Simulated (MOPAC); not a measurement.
## Property calculation, with input and output: CH$_{5}$BrFNOSi

CH$_{5}$BrFNOSi, SMILES CO[Si](N)(F)Br, computed with PM7-, closed shell, COSMO solvent ethanol (MOPAC 23.2.5).

The geometry: force field.

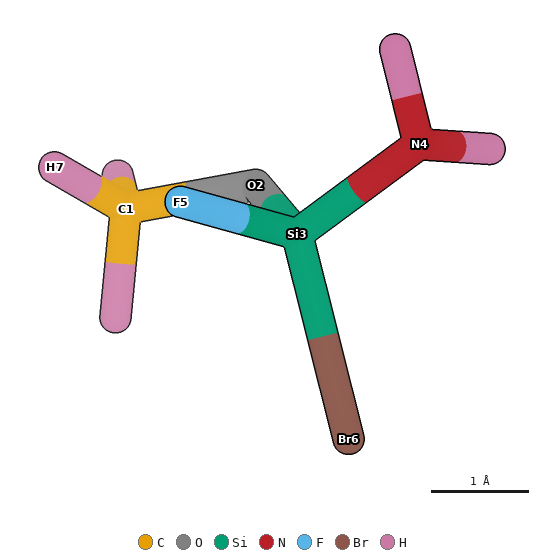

**Figure 1.** The input geometry (stick view, seen at a tilt; atoms are numbered from 1 in the order of the input). Bond lengths as drawn: Br–Si 2.19 Å, C–H 1.06 to 1.13 Å, C–O 1.44 Å, F–Si 1.63 Å, H–N 1.01 to 1.09 Å, N–Si 1.65 Å and O–Si 1.63 Å.

Summary

| quantity | value |
| --- | --- |
| outcome | converged |
| total energy | −53.868836 hartree |
| dispersion energy | 0.000000 hartree |
| heat of formation | −192.27 kcal/mol |
| basis functions | 39 |
| HOMO | −10.67 eV |
| LUMO | −0.50 eV |
| dipole moment | 3.38 D |
| hardware | 1 thread of Arm Neoverse N1, 90 GiB of memory available, shared host |
| peak memory | 0.072 GiB |

MOPAC's energies along a path are heats of formation.

The input (mol.mop)
```
DISP EPS=24.9 1SCF PM7- AUX(PRECISION=6) T=10M THREADS=1
PM7- properties

C      0.214900 +1    -0.613100 +1    -1.678100 +1
O     -0.511800 +1    -0.411300 +1    -0.453500 +1
Si     0.150900 +1     0.556100 +1     0.682400 +1
N     -0.484300 +1     0.108800 +1     2.133800 +1
F      1.740600 +1     0.220400 +1     0.786000 +1
Br    -0.206500 +1     2.682700 +1     0.289600 +1
H      1.175800 +1    -1.032100 +1    -1.548000 +1
H     -0.394700 +1    -1.216300 +1    -2.325900 +1
H      0.274600 +1     0.403900 +1    -2.175100 +1
H     -0.323800 +1    -0.876800 +1     2.312700 +1
H     -1.570300 +1     0.120800 +1     1.996700 +1
```

Run as:
```bash
mopac mol.mop
```

Log
```
MOPAC v23.2.5
PM7- CALCULATION RESULTS

 *  PM7        - The PM7 Hamiltonian to be used
 *  EPS=24.9   - USE COSMO IMPLICIT SOLVATION MODEL
 *  1SCF       - DO 1 SCF AND THEN STOP
 *  THREADS=1  - MULTI-THREADING NOT USED
 *  AUX        - OUTPUT AUXILIARY INFORMATION
 *  DISP       - PRINT DISPERSION AND HYDROGEN BOND ENERGIES
DISP EPS=24.9 1SCF PM7- AUX(PRECISION=6) T=10M THREADS=1
 PM7- properties

   ATOM   CHEMICAL          X               Y               Z
  NUMBER   SYMBOL      (ANGSTROMS)     (ANGSTROMS)     (ANGSTROMS)

     1       C          0.21490000  *  -0.61310000  *  -1.67810000  *
     2       O         -0.51180000  *  -0.41130000  *  -0.45350000  *
     3      Si          0.15090000  *   0.55610000  *   0.68240000  *
     4       N         -0.48430000  *   0.10880000  *   2.13380000  *
     5       F          1.74060000  *   0.22040000  *   0.78600000  *
     6      Br         -0.20650000  *   2.68270000  *   0.28960000  *
     7       H          1.17580000  *  -1.03210000  *  -1.54800000  *
     8       H         -0.39470000  *  -1.21630000  *  -2.32590000  *
     9       H          0.27460000  *   0.40390000  *  -2.17510000  *
    10       H         -0.32380000  *  -0.87680000  *   2.31270000  *
    11       H         -1.57030000  *   0.12080000  *   1.99670000  *

          CARTESIAN COORDINATES

    NO.       ATOM           X           Y           Z

     1         C          0.2149     -0.6131     -1.6781
     2         O         -0.5118     -0.4113     -0.4535
     3        Si          0.1509      0.5561      0.6824
     4         N         -0.4843      0.1088      2.1338
     5         F          1.7406      0.2204      0.7860
     6        Br         -0.2065      2.6827      0.2896
     7         H          1.1758     -1.0321     -1.5480
     8         H         -0.3947     -1.2163     -2.3259
     9         H          0.2746      0.4039     -2.1751
    10         H         -0.3238     -0.8768      2.3127
    11         H         -1.5703      0.1208      1.9967

           Empirical Formula: C H5 N O Si F Br  =    11 atoms

      MOLECULAR POINT GROUP   :   C1

      RHF CALCULATION, NO. OF DOUBLY OCCUPIED LEVELS = 19

 -------------------------------------------------------------------------------
 DISP EPS=24.9 1SCF PM7- AUX(PRECISION=6) T=10M THREADS=1
 PM7- properties

     1SCF WAS SPECIFIED, SO BFGS WAS NOT USED
     SCF FIELD WAS ACHIEVED

                              PM7- CALCULATION

          FINAL HEAT OF FORMATION =       -192.26584 KCAL/MOL =    -804.44027 KJ/MOL

          TOTAL ENERGY            =     -33803.20499 KCAL/MOL = ELECTRONIC ENERGY + CORE-CORE REPULSION + SOLVATION ENERGY
          ENERGY OF ATOMS         =      33610.93915 KCAL/MOL
                              SUM =       -192.26584 KCAL/MOL
          DISPERSION ENERGY       =          0.00000 KCAL/MOL
                              SUM =       -192.26584 KCAL/MOL = FINAL HEAT OF FORMATION

          VAN DER WAALS AREA      =        142.45 SQUARE ANGSTROMS

          TOTAL ENERGY            =      -1465.84570 EV
          ELECTRONIC ENERGY       =      -1509.24648 EV
          CORE-CORE REPULSION     =         43.40077 EV

          DIELECTRIC ENERGY       =         -0.45646 EV
          COSMO AREA              =        142.45 SQUARE ANGSTROMS
          COSMO VOLUME            =        136.08 CUBIC ANGSTROMS

          IONIZATION POTENTIAL    =         10.670683 EV
          HOMO LUMO ENERGIES (EV) =        -10.671 -0.502
          NO. OF FILLED LEVELS    =         19
          MOLECULAR WEIGHT        =        174.0445         POINT GROUP:  C1

          MOLECULAR DIMENSIONS (Angstroms)

            Atom       Atom       Distance
            H    10    H     9     4.70517
           Br     6    H     8     4.48240
            F     5    H    11     3.14130

          SCF CALCULATIONS        =          2

          WALL-CLOCK TIME         =      0.023 SECONDS
          COMPUTATION TIME        =      0.024 SECONDS

   ATOM   CHEMICAL          X               Y               Z
  NUMBER   SYMBOL      (ANGSTROMS)     (ANGSTROMS)     (ANGSTROMS)

     1       C          0.21490000  *  -0.61310000  *  -1.67810000  *
     2       O         -0.51180000  *  -0.41130000  *  -0.45350000  *
     3      Si          0.15090000  *   0.55610000  *   0.68240000  *
     4       N         -0.48430000  *   0.10880000  *   2.13380000  *
     5       F          1.74060000  *   0.22040000  *   0.78600000  *
     6      Br         -0.20650000  *   2.68270000  *   0.28960000  *
     7       H          1.17580000  *  -1.03210000  *  -1.54800000  *
     8       H         -0.39470000  *  -1.21630000  *  -2.32590000  *
     9       H          0.27460000  *   0.40390000  *  -2.17510000  *
    10       H         -0.32380000  *  -0.87680000  *   2.31270000  *
    11       H         -1.57030000  *   0.12080000  *   1.99670000  *

                             CARTESIAN COORDINATES

   1    C        0.214900000    -0.613100000    -1.678100000
   2    O       -0.511800000    -0.411300000    -0.453500000
   3   Si        0.150900000     0.556100000     0.682400000
   4    N       -0.484300000     0.108800000     2.133800000
   5    F        1.740600000     0.220400000     0.786000000
   6   Br       -0.206500000     2.682700000     0.289600000
   7    H        1.175800000    -1.032100000    -1.548000000
   8    H       -0.394700000    -1.216300000    -2.325900000
   9    H        0.274600000     0.403900000    -2.175100000
  10    H       -0.323800000    -0.876800000     2.312700000
  11    H       -1.570300000     0.120800000     1.996700000

           Empirical Formula: C H5 N O Si F Br  =    11 atoms

      MOLECULAR POINT GROUP   :   C1

                  EIGENVALUES
 -40.40653 -36.31198 -30.47433 -26.73642 -24.48922 -17.40303 -17.33533 -16.60468
 -16.48224 -15.99590 -15.61976 -14.92286 -14.50862 -13.01479 -12.23128 -11.49368
 -11.19190 -10.80807 -10.67068  -0.50172  -0.35453   0.27097   2.55885   4.41787
   5.26495   5.75607   5.97229   6.25362   6.54274  22.64038  22.95946  23.51994
  23.94898  24.48392 256.13922 256.29359 256.34454 256.68605 256.68714

              NET ATOMIC CHARGES AND DIPOLE CONTRIBUTIONS

  ATOM NO.   TYPE          CHARGE      No. of ELECS.   s-Pop       p-Pop       d-Pop
    1          C          -0.134691        4.1347     1.07255     3.06214
    2          O          -0.482853        6.4829     1.78322     4.69963
    3         Si           0.516032        3.4840     0.69387     2.38068     0.40942
    4          N          -0.563710        5.5637     1.62221     3.94150
    5          F          -0.329245        7.3292     1.93052     5.39872
    6         Br          -0.078444        7.0784     1.89863     5.17772     0.00209
    7          H           0.143029        0.8570     0.85697
    8          H           0.153034        0.8470     0.84697
    9          H           0.146711        0.8533     0.85329
   10          H           0.308141        0.6919     0.69186
   11          H           0.321994        0.6780     0.67801
 DIPOLE           X         Y         Z       TOTAL
 POINT-CHG.    -2.138    -1.354    -1.096     2.758
 HYBRID         0.183    -0.904    -0.476     1.038
 SUM           -1.955    -2.258    -1.572     3.375

          ATOMIC ORBITAL ELECTRON POPULATIONS

     Atom    s        px        py        pz      x^2-y^2     xz        z^2       yz        xy
    1  C   1.07255   1.07080   1.15983   0.83152
    2  O   1.78322   1.58144   1.71638   1.40181
    3 Si   0.69387   0.71870   0.86283   0.79915   0.09261   0.07662   0.09121   0.08205   0.06693
    4  N   1.62221   1.26022   1.33402   1.34726
    5  F   1.93052   1.53399   1.92012   1.94461
    6 Br   1.89863   1.91592   1.33882   1.92298   0.00074   0.00005   0.00026   0.00059   0.00046
    7  H   0.85697
    8  H   0.84697
    9  H   0.85329
   10  H   0.69186
   11  H   0.67801

 *                    *
 * JOB ENDED NORMALLY *
 *                    *

 TOTAL JOB TIME:             0.04 SECONDS

 == MOPAC DONE ==
```

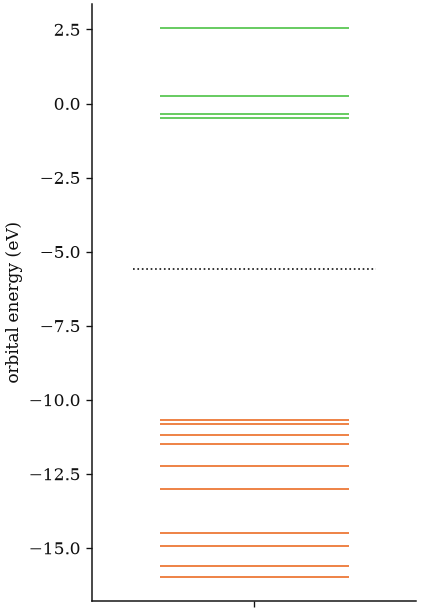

**Figure 2.** Orbital energies near the frontier; the dotted line parts filled from empty levels, and levels within 0.02 eV of each other stand side by side. Highest filled −10.67 eV, lowest empty −0.50 eV, 10.17 eV apart.
